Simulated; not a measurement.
# States layer by layer in 1T-PtTe₂ bilayer

The density of states of 1T-PtTe₂ bilayer, projected onto the atoms of each layer (PBE-D3(BJ), 42 × 42 k-points in the plane). Symbols along the top name the layers, the dashed line is the Fermi level. The brightest or darkest 1 % of values share one colour.

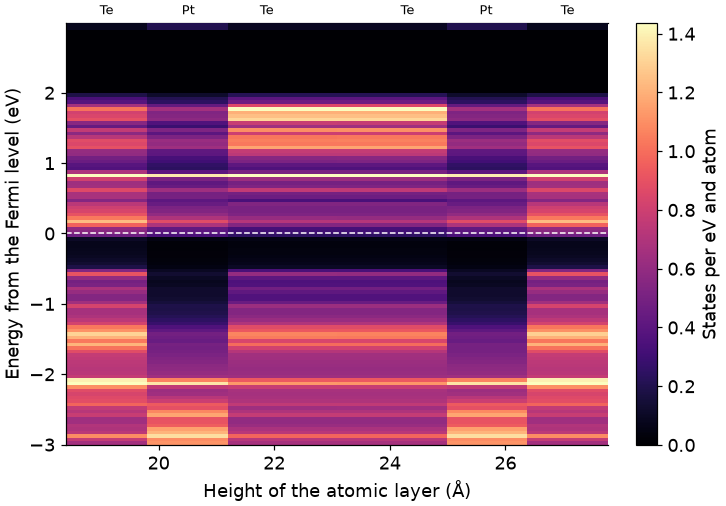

Within 1 eV of the Fermi level the Te layers at 19.1 and 27.1 Å have the most states, 0.59 per eV and atom, and the Pt layers at 20.5 and 25.7 Å the fewest, 0.31. Spin–orbit coupling is left out. Whether such a sheet can be made isn't tested here.

Values given without a source come from calculations.

Measured cost: 5.3 min on 4 threads of Arm Neoverse V2, shared host (SCF, bands and DOS, PBE-D3(BJ), Te2Pt, 6 atoms, k-mesh 42×42×1, cutoff 420 eV).
